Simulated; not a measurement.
# Run report: K7CdZn8F23 (charge −1), single-point calculation (part 1 of 2)

System: K7CdZn8F23 (defect cell, 39 atoms in the cell, total charge −1).
Method: DFT, HSE06, PAW, plane waves (unnamed code).

Figures and captions count atoms from 1; the log counts them from 0 in places.

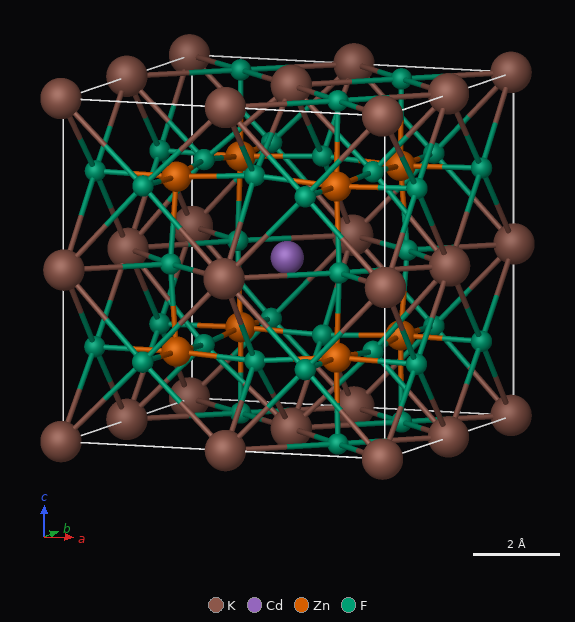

**Figure 1.** The structure as given in the input (ball-and-stick view of the cell of the calculation, seen slightly off an axis).

### Input file
```yaml
crystal:
  lattice:
    - [8.104526, 0.000000, 0.000000]
    - [0.000000, 8.104526, 0.000000]
    - [0.000000, 0.000000, 8.104526]
  atoms:
    - { symbol: K, position: [0.994571, 0.994528, 0.000396] }
    - { symbol: K, position: [0.001034, 0.001337, 0.499848] }
    - { symbol: K, position: [0.995156, 0.505897, 0.000152] }
    - { symbol: K, position: [0.001610, 0.498645, 0.499684] }
    - { symbol: K, position: [0.505873, 0.995048, 0.000144] }
    - { symbol: K, position: [0.499096, 0.001307, 0.499692] }
    - { symbol: K, position: [0.506310, 0.506347, 0.999957] }
    - { symbol: Cd, position: [0.497274, 0.497501, 0.498412], spin: 0.333 }
    - { symbol: Zn, position: [0.251142, 0.250943, 0.243607], spin: 0.333 }
    - { symbol: Zn, position: [0.251315, 0.251156, 0.752862], spin: 0.333 }
    - { symbol: Zn, position: [0.251517, 0.748627, 0.251197] }
    - { symbol: Zn, position: [0.251447, 0.748663, 0.749561] }
    - { symbol: Zn, position: [0.748743, 0.251473, 0.251068] }
    - { symbol: Zn, position: [0.748705, 0.251508, 0.749588] }
    - { symbol: Zn, position: [0.748975, 0.748886, 0.252819] }
    - { symbol: Zn, position: [0.748743, 0.748730, 0.746926] }
    - { symbol: F, position: [0.237793, 0.237135, 0.499684] }
    - { symbol: F, position: [0.249479, 0.754102, 0.000134] }
    - { symbol: F, position: [0.236296, 0.763960, 0.500574] }
    - { symbol: F, position: [0.754106, 0.248420, 0.000071] }
    - { symbol: F, position: [0.763404, 0.237017, 0.500546] }
    - { symbol: F, position: [0.750947, 0.751668, 0.999845] }
    - { symbol: F, position: [0.764401, 0.763402, 0.499822] }
    - { symbol: F, position: [0.998833, 0.248018, 0.244931] }
    - { symbol: F, position: [0.000198, 0.248460, 0.757256] }
    - { symbol: F, position: [0.999520, 0.751873, 0.247408] }
    - { symbol: F, position: [0.999739, 0.751753, 0.752659] }
    - { symbol: F, position: [0.501588, 0.236332, 0.230710] }
    - { symbol: F, position: [0.500033, 0.237233, 0.770529] }
    - { symbol: F, position: [0.500891, 0.763488, 0.238924] }
    - { symbol: F, position: [0.500440, 0.763558, 0.760613] }
    - { symbol: F, position: [0.247145, 0.998705, 0.244518] }
    - { symbol: F, position: [0.247533, 0.000107, 0.757773] }
    - { symbol: F, position: [0.236919, 0.501576, 0.230766] }
    - { symbol: F, position: [0.237623, 0.500096, 0.770585] }
    - { symbol: F, position: [0.752591, 0.999456, 0.248174] }
    - { symbol: F, position: [0.752322, 0.999696, 0.751878] }
    - { symbol: F, position: [0.762650, 0.500883, 0.237975] }
    - { symbol: F, position: [0.762692, 0.500555, 0.761484] }
  symmetry: { detect: false }
kpoints:
  mp_grid: { grid: [1, 1, 1], shift: [0.25, 0.25, 0.25] }
hamiltonian:
  xc: hse06
total_charge: -1
magnetization:
  spin_polarized: true
scf:
  occupations: { method: fermi_dirac, width: 0.01 }
output:
  forces: true
  eigenvalues: true
  populations: true
  charged_corrections: { epsilon: 8 }
  eigenstates: { kpoints: [[0.25, 0.25, 0.25]], e_range: [-6.0, 6.0], localisation: true }
```

Launched with:
```bash
dft run in.yaml --threads 8 --pin off --max-ram 13300MiB --runs-dir r --events-out ev --progress --plain
```

### Output
```
Pseudopotentials: kind: paw
Functional definition: HSE06
  parameter a = 0.25
  parameter omega = 0.11/bohr
  exchange = pbe_x - a*pbe_x_sr(omega) + a*exact_x_sr(omega)
  correlation = pbe_c
Crystal: 39 atoms, lattice volume = 532.332 Å³
Basis set: ecut = 420 eV, 10395 PW (Γ), exchange–correlation on 120×120×120 points (8 copies of the dense FFT grid, shifted against one another)
Bands: 210, of which v1, the nominal top of the filled ones, is band 171 counted from 1 (170 counted from 0)
Symmetry: 1 space group operations
k-points: 1
Non-local potential: K, projectors of the file, l = 0: 3, l = 1: 2, l = 2: 2
Non-local potential: Cd, projectors of the file, l = 0: 3, l = 1: 2, l = 2: 2, l = 3: 1
Non-local potential: Zn, projectors of the file, l = 0: 2, l = 1: 2, l = 2: 3, l = 3: 1
Non-local potential: F, projectors of the file, l = 0: 2, l = 1: 2, l = 2: 1
PAW form: soft (Blöchl's): semilocal exchange-correlation on the pseudo side does not see the compensation charge
PAW frozen core: K, regenerated for the run's functional, and the local potential with it (the file was generated under x = pbe(κ = 0.804, μ = 0.2195149727645171), c = pbe(β = 0.06672455060314922))
PAW frozen core: Cd, regenerated for the run's functional, and the local potential with it (the file was generated under x = pbe(κ = 0.804, μ = 0.2195149727645171), c = pbe(β = 0.06672455060314922))
PAW frozen core: Zn, regenerated for the run's functional, and the local potential with it (the file was generated under x = pbe(κ = 0.804, μ = 0.2195149727645171), c = pbe(β = 0.06672455060314922))
PAW frozen core: F, regenerated for the run's functional, and the local potential with it (the file was generated under x = pbe(κ = 0.804, μ = 0.2195149727645171), c = pbe(β = 0.06672455060314922))
PAW one-centre angular grid: K, 110 points (default); XC on 64 Gauss nodes
PAW one-centre angular grid: Cd, 590 points (default); XC on 64 Gauss nodes
PAW one-centre angular grid: Zn, 590 points (default); XC on 64 Gauss nodes
PAW one-centre angular grid: F, 110 points (default); XC on 64 Gauss nodes
Initial density: superposition of atomic densities (chi_scale 0.1, normalization cell, long waves kept (reshape's long-wave potential 0.40 eV rms))
Starting moments: Σ|m| = 0.999 μB on 3 of 39 sites
Initial wavefunctions: pseudopotential atomic-orbital guess
Functional: x = pbe(κ = 0.804, μ = 0.2195149727645171), c = pbe(β = 0.06672455060314922), warm-up for x = pbe(κ = 0.804, μ = 0.2195149727645171) + 0.25 (exact − pbe) at short range (hse, ω = 0.20786987370883472 Å⁻¹), c = pbe(β = 0.06672455060314922); HSE06 as pw.x's `hse` composes it (authors' and Libxc's form: `xc: wpbeh`)
iter 1 solved again at ethr=4.84e-2 eV; its pass at ethr=1.00e-1 eV (dr2=1.65e2 eV) is discarded
SCF iter   1: F=—  HF=-64239.441248 eV  |F-HF|=—  |Δ(HF+E_count)|=         —  Δρ=1.02e-1 (↑9.32e-2 ↓1.02e-1)  dr2=1.65e2  dr2_m=5.56e-1  M=0.785 μB ∫|m|=0.792 μB  β_m=0.30  ethr=4.84e-2  ⟨swp⟩=2.0  Hψ=2340  notcnv=0
preconditioner: auto → none  [insulator: Δε(μ)=0.042 eV  Ē_g=15.148 eV  σ=0.010 eV  W_gap=0.79  n_scr=146 (ndim 8)  ℏωp=28.7 eV  f_vac=0.015  D(μ)=19.18/eV (n_scr^D=146)]
iter 2 solved again at ethr=3.08e-3 eV; its pass at ethr=4.84e-2 eV (dr2=1.05e1 eV) is discarded
SCF iter   2: F=—  HF=-64188.809734 eV  |F-HF|=—  |Δ(HF+E_count)|=    5.06e1  Δρ=2.81e-2 (↑2.30e-2 ↓2.81e-2)  dr2=9.77e0  dr2_m=2.77e-1  M=1.000 μB ∫|m|=1.003 μB  β_m=0.30  ethr=3.08e-3  ⟨swp⟩=4.0  Hψ=2086  notcnv=0
SCF iter   3: F=—  HF=-64185.694302 eV  |F-HF|=—  |Δ(HF+E_count)|=    3.12e0  Δρ=1.53e-2 (↑1.26e-2 ↓1.53e-2)  dr2=2.38e0  dr2_m=1.45e-1  M=1.000 μB ∫|m|=1.005 μB  β_m=0.30  ethr=2.87e-3  ⟨swp⟩=10.0  Hψ=1116  notcnv=0
SCF iter   4: F=—  HF=-64184.836424 eV  |F-HF|=—  |Δ(HF+E_count)|=   8.58e-1  Δρ=6.23e-3 (↑5.96e-3 ↓6.23e-3)  dr2=1.99e-1  dr2_m=7.23e-2  M=1.000 μB ∫|m|=1.007 μB  β_m=0.30  ethr=6.97e-4  ⟨swp⟩=9.0  Hψ=1182  notcnv=0  defer=2
SCF iter   5: F=—  HF=-64184.892446 eV  |F-HF|=—  |Δ(HF+E_count)|=   5.60e-2  Δρ=3.45e-3 (↑3.45e-3 ↓3.14e-3)  dr2=3.08e-2  dr2_m=3.85e-2  M=1.000 μB ∫|m|=1.011 μB  β_m=0.30  ethr=5.84e-5  ⟨swp⟩=8.0  Hψ=1288  notcnv=0  defer=2
SCF iter   6: F=—  HF=-64184.904494 eV  |F-HF|=—  |Δ(HF+E_count)|=   1.20e-2  Δρ=2.28e-3 (↑2.22e-3 ↓2.28e-3)  dr2=6.28e-3  dr2_m=2.04e-2  M=1.000 μB ∫|m|=1.014 μB  β_m=0.30  ethr=9.02e-6  ⟨swp⟩=7.5  Hψ=1261  notcnv=0  defer=5
Mixer restart at iter 6: flushing history
spin-set hold released at iteration 6 (site moments contracting): the magnetisation degrees of freedom join the quasi-Newton model from the next iteration; the mixer history was flushed
SCF iter   7: F=—  HF=-64184.916329 eV  |F-HF|=—  |Δ(HF+E_count)|=   1.18e-2  Δρ=1.65e-3 (↑1.65e-3 ↓1.60e-3)  dr2=2.99e-3  dr2_m=1.08e-2  M=1.000 μB ∫|m|=1.017 μB  β_m=0.65  ethr=1.84e-6  ⟨swp⟩=6.0  Hψ=905  notcnv=0  defer=2
SCF iter   8: F=—  HF=-64184.930750 eV  |F-HF|=—  |Δ(HF+E_count)|=   1.44e-2  Δρ=2.72e-4 (↑2.70e-4 ↓2.72e-4)  dr2=1.02e-3  dr2_m=9.38e-6  M=1.000 μB ∫|m|=1.030 μB  β_m=0.57  ethr=8.77e-7  ⟨swp⟩=8.5  Hψ=1433  notcnv=0  defer=1
SCF iter   9: F=-64184.930341 eV  HF=-64184.930359 eV  |F-HF|=1.80e-5  |Δ(HF+E_count)|=   3.91e-4  Δρ=5.53e-5 (↑5.53e-5 ↓5.27e-5)  dr2=2.97e-5  dr2_m=3.77e-6  M=1.000 μB ∫|m|=1.031 μB  ethr=3.00e-7  ⟨swp⟩=4.5  Hψ=1036  notcnv=0  defer=1
SCF 1 stopped early in 9 iterations: F = -64184.930341 eV  dr2 = 2.97e-5
  greatest PAW one-centre occupation: 1.000 electrons in one spin orbital (limit 2), on the Cd atom at site 7 (counted from 0), in its partial waves of l = 0
Initial density: handed on by an earlier stage of this run
Starting moments: Σ|m| = 0.999 μB on 3 of 39 sites; this step starts from the density that it was given
Initial wavefunctions: those handed on with the density
Functional: x = pbe(κ = 0.804, μ = 0.2195149727645171) + 0.25 (exact − pbe) at short range (hse, ω = 0.20786987370883472 Å⁻¹), c = pbe(β = 0.06672455060314922); HSE06 as pw.x's `hse` composes it (authors' and Libxc's form: `xc: wpbeh`)
Exchange kernel: α = 0.2500, screened, ω = 0.2079 Å⁻¹, Wigner–Seitz truncation, v(0) = 786.8020 eV·Å³, q-mesh 1×1×1, nearest image of the exchange supercell L = 8.10 Å, pair-density grid 40×40×40, without the augmentation charges, whose exchange is taken in its separable form (sized by the pseudopotential files, 54×54×54 at the most)
Frozen-core exchange: fock
SCF iter   1: F=—  HF=-64192.313330 eV  |F-HF|=—  |Δ(HF+E_count)|=         —  Δρ=8.03e-3 (↑7.97e-3 ↓8.03e-3)  dr2=7.91e-1  dr2_m=6.59e-4  M=1.000 μB ∫|m|=1.045 μB  β_m=0.30  ethr=8.70e-8  ⟨swp⟩=15.0  Hψ=2593  notcnv=0
preconditioner: auto → none  [insulator: Δε(μ)=1.464 eV  Ē_g=18.856 eV  σ=0.010 eV  W_gap=1.00  n_scr=146 (ndim 8)  ℏωp=28.7 eV  f_vac=0.041  D(μ)=0.00/eV (n_scr^D=0)]
SCF iter   2: F=—  HF=-64192.229587 eV  |F-HF|=—  |Δ(HF+E_count)|=   8.37e-2  Δρ=4.92e-3 (↑4.92e-3 ↓4.92e-3)  dr2=2.71e-1  dr2_m=6.69e-4  M=1.000 μB ∫|m|=1.043 μB  β_m=0.45  ethr=8.70e-8  ⟨swp⟩=7.5  Hψ=1885  notcnv=0  defer=5
SCF iter   3: F=—  HF=-64192.194093 eV  |F-HF|=—  |Δ(HF+E_count)|=   3.55e-2  Δρ=2.09e-3 (↑2.09e-3 ↓2.04e-3)  dr2=3.45e-2  dr2_m=1.35e-4  M=1.000 μB ∫|m|=1.040 μB  β_m=0.57  ethr=8.70e-8  ⟨swp⟩=5.0  Hψ=1937  notcnv=0
SCF iter   4: F=—  HF=-64192.175748 eV  |F-HF|=—  |Δ(HF+E_count)|=   1.83e-2  Δρ=1.02e-3 (↑1.02e-3 ↓1.02e-3)  dr2=1.46e-2  dr2_m=3.02e-5  M=1.000 μB ∫|m|=1.040 μB  β_m=0.54  ethr=8.70e-8  ⟨swp⟩=5.0  Hψ=1729  notcnv=0
SCF iter   5: F=—  HF=-64192.172569 eV  |F-HF|=—  |Δ(HF+E_count)|=   3.18e-3  Δρ=6.06e-4 (↑6.06e-4 ↓6.05e-4)  dr2=4.63e-3  dr2_m=4.70e-6  M=1.000 μB ∫|m|=1.039 μB  β_m=0.53  ethr=8.70e-8  ⟨swp⟩=5.5  Hψ=1215  notcnv=0
SCF iter   6: F=—  HF=-64192.171097 eV  |F-HF|=—  |Δ(HF+E_count)|=   1.47e-3  Δρ=1.34e-4 (↑1.34e-4 ↓1.30e-4)  dr2=2.01e-4  dr2_m=3.46e-7  M=1.000 μB ∫|m|=1.039 μB  β_m=0.71  ethr=8.70e-8  ⟨swp⟩=5.0  Hψ=1432  notcnv=0
SCF iter   7: F=-64192.171024 eV  HF=-64192.171029 eV  |F-HF|=5.27e-6  |Δ(HF+E_count)|=   6.77e-5  Δρ=1.81e-5 (↑1.81e-5 ↓1.72e-5)  dr2=4.18e-6  dr2_m=2.05e-8  M=1.000 μB ∫|m|=1.039 μB  ethr=5.90e-8  ⟨swp⟩=6.0  Hψ=1118  notcnv=0
SCF 2 stopped early in 7 iterations: F = -64192.171024 eV  dr2 = 4.18e-6
  Residual-converged pass: ⟨swp⟩=3.0  Hψ=1020  notcnv=0  max |occ|·‖R‖ = 4.6e-6 eV (tolerance 6.7e-6 eV)  dr2=4.08e-6  dr2_m=2.06e-8  dr2_onsite=1.85e-6  max |Δocc| = 0.0e0
  greatest PAW one-centre occupation: 1.000 electrons in one spin orbital (limit 2), on the Cd atom at site 7 (counted from 0), in its partial waves of l = 1
hybrid outer 1: dexx = +1.694e-1 eV, tail = 4.50e-4 eV
SCF iter   1: F=—  HF=-64192.167203 eV  |F-HF|=—  |Δ(HF+E_count)|=         —  Δρ=3.76e-5 (↑3.51e-5 ↓3.76e-5)  dr2=1.04e-5  dr2_m=7.58e-8  M=1.000 μB ∫|m|=1.039 μB  β_m=0.30  ethr=6.59e-7  ⟨swp⟩=8.5  Hψ=1003  notcnv=0
preconditioner: auto → none  [insulator: Δε(μ)=1.606 eV  Ē_g=18.679 eV  σ=0.010 eV  W_gap=1.00  n_scr=146 (ndim 8)  ℏωp=28.7 eV  f_vac=0.046  D(μ)=0.00/eV (n_scr^D=0)]
SCF iter   2: F=—  HF=-64192.167222 eV  |F-HF|=—  |Δ(HF+E_count)|=   1.95e-5  Δρ=2.73e-5 (↑2.52e-5 ↓2.73e-5)  dr2=4.45e-6  dr2_m=5.30e-8  M=1.000 μB ∫|m|=1.039 μB  β_m=0.44  ethr=2.73e-9  ⟨swp⟩=6.0  Hψ=1364  notcnv=0
SCF iter   3: F=—  HF=-64192.167223 eV  |F-HF|=—  |Δ(HF+E_count)|=   1.03e-6  Δρ=9.08e-6 (↑8.70e-6 ↓9.08e-6)  dr2=4.36e-7  dr2_m=9.36e-9  M=1.000 μB ∫|m|=1.039 μB  β_m=0.52  ethr=1.29e-9  ⟨swp⟩=4.0  Hψ=1006  notcnv=0  defer=10
SCF iter   4: F=—  HF=-64192.167223 eV  |F-HF|=—  |Δ(HF+E_count)|=   8.33e-8  Δρ=2.87e-6 (↑2.67e-6 ↓2.87e-6)  dr2=6.91e-8  dr2_m=7.32e-10  M=1.000 μB ∫|m|=1.039 μB  β_m=0.54  ethr=1.22e-10  ⟨swp⟩=7.5  Hψ=1168  notcnv=0  defer=3
SCF iter   5: F=—  HF=-64192.167223 eV  |F-HF|=—  |Δ(HF+E_count)|=   2.85e-9  Δρ=1.09e-6 (↑1.07e-6 ↓1.09e-6)  dr2=8.71e-9  dr2_m=4.10e-11  M=1.000 μB ∫|m|=1.039 μB  β_m=0.63  ethr=1.94e-11  ⟨swp⟩=8.5  Hψ=1003  notcnv=0  defer=6
SCF iter   6: F=—  HF=-64192.167223 eV  |F-HF|=—  |Δ(HF+E_count)|=   2.68e-9  Δρ=4.17e-7 (↑4.17e-7 ↓3.93e-7)  dr2=1.08e-9  dr2_m=8.85e-12  M=1.000 μB ∫|m|=1.039 μB  β_m=0.68  ethr=9.98e-12 (applied; sched 2.39e-12)  ⟨swp⟩=7.0  Hψ=882  notcnv=0  defer=10
SCF iter   7: F=-64192.167223 eV  HF=-64192.167223 eV  |F-HF|=1.38e-10  |Δ(HF+E_count)|=  6.26e-10  Δρ=1.18e-7 (↑1.15e-7 ↓1.18e-7)  dr2=1.25e-10  dr2_m=1.95e-12  M=1.000 μB ∫|m|=1.039 μB  ethr=8.54e-12 (applied; sched 1.00e-12)  ⟨swp⟩=5.0  Hψ=769  notcnv=0
SCF 3 converged in 7 iterations: F = -64192.167223 eV  dr2 = 1.25e-10
  Residual-converged pass: ⟨swp⟩=3.0  Hψ=992  notcnv=0  max |occ|·‖R‖ = 1.9e-7 eV (tolerance 2.7e-7 eV)  dr2=1.53e-10  dr2_m=2.04e-12  dr2_onsite=2.75e-11  max |Δocc| = 0.0e0
hybrid outer 2: dexx = +1.081e-5 eV, tail = 1.12e-7 eV, Δε = 3.58e-3 eV (about 6.57e-5 eV left of the loop's levels), ΔF = 1.43e-2 eV/Å (tail 1.34e-3)
SCF iter   1: F=—  HF=-64192.167222 eV  |F-HF|=—  |Δ(HF+E_count)|=         —  Δρ=9.61e-7 (↑9.51e-7 ↓9.61e-7)  dr2=5.74e-9  dr2_m=2.01e-11  M=1.000 μB ∫|m|=1.039 μB  β_m=0.30  ethr=1.64e-10  ⟨swp⟩=13.0  Hψ=1170  notcnv=0
preconditioner: auto → none  [insulator: Δε(μ)=1.605 eV  Ē_g=18.679 eV  σ=0.010 eV  W_gap=1.00  n_scr=146 (ndim 8)  ℏωp=28.7 eV  f_vac=0.046  D(μ)=0.00/eV (n_scr^D=0)]
SCF iter   2: F=—  HF=-64192.167222 eV  |F-HF|=—  |Δ(HF+E_count)|=   3.44e-9  Δρ=6.46e-7 (↑6.44e-7 ↓6.46e-7)  dr2=2.71e-9  dr2_m=1.72e-11  M=1.000 μB ∫|m|=1.039 μB  β_m=0.48  ethr=9.27e-12 (applied; sched 1.54e-12)  ⟨swp⟩=5.5  Hψ=830  notcnv=0  defer=10
SCF iter   3: F=-64192.167222 eV  HF=-64192.167222 eV  |F-HF|=1.38e-10  |Δ(HF+E_count)|=  6.18e-10  Δρ=2.37e-7 (↑2.37e-7 ↓2.35e-7)  dr2=3.14e-10  dr2_m=4.33e-12  M=1.000 μB ∫|m|=1.039 μB  ethr=8.54e-12 (applied; sched 1.00e-12)  ⟨swp⟩=5.0  Hψ=769  notcnv=0
SCF 4 converged in 3 iterations: F = -64192.167222 eV  dr2 = 3.14e-10
  Residual-converged pass: ⟨swp⟩=3.0  Hψ=992  notcnv=0  max |occ|·‖R‖ = 1.8e-7 eV (tolerance 2.7e-7 eV)  dr2=3.14e-10  dr2_m=4.81e-12  dr2_onsite=9.52e-11  max |Δocc| = 0.0e0
```

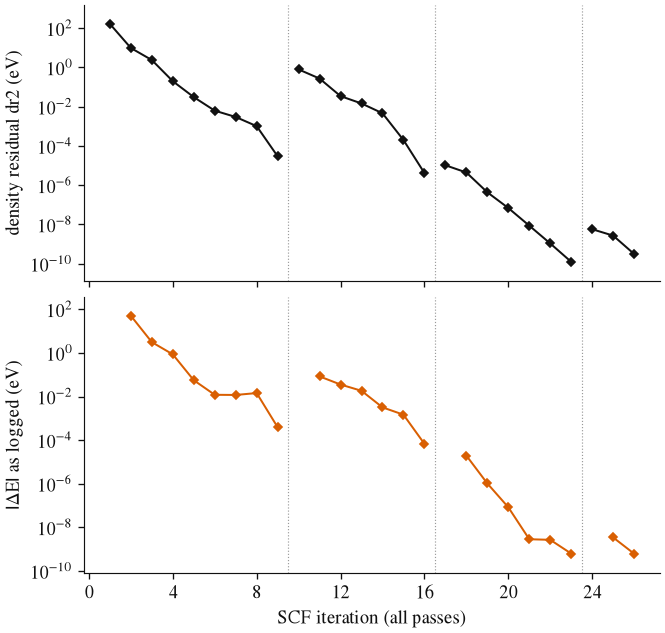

**Figure 2.** Convergence of the self-consistent field: density residual dr2 and size of the energy change against the SCF iteration. The run starts with a semilocal functional; after that each stretch between dotted lines is one SCF of the hybrid functional between two exact rebuilds of the exchange operator by the outer loop. Early passes are stopped at a loose threshold. The passes take 9, 7, 7 and 3 iterations.

Run time: a run of the HSE06 single point behind this (39 atoms in its input) took 98 s (wall time) on 8 threads of Intel Xeon 6975P-C. The host was shared, so the time is rough. The unnamed code was a development build.
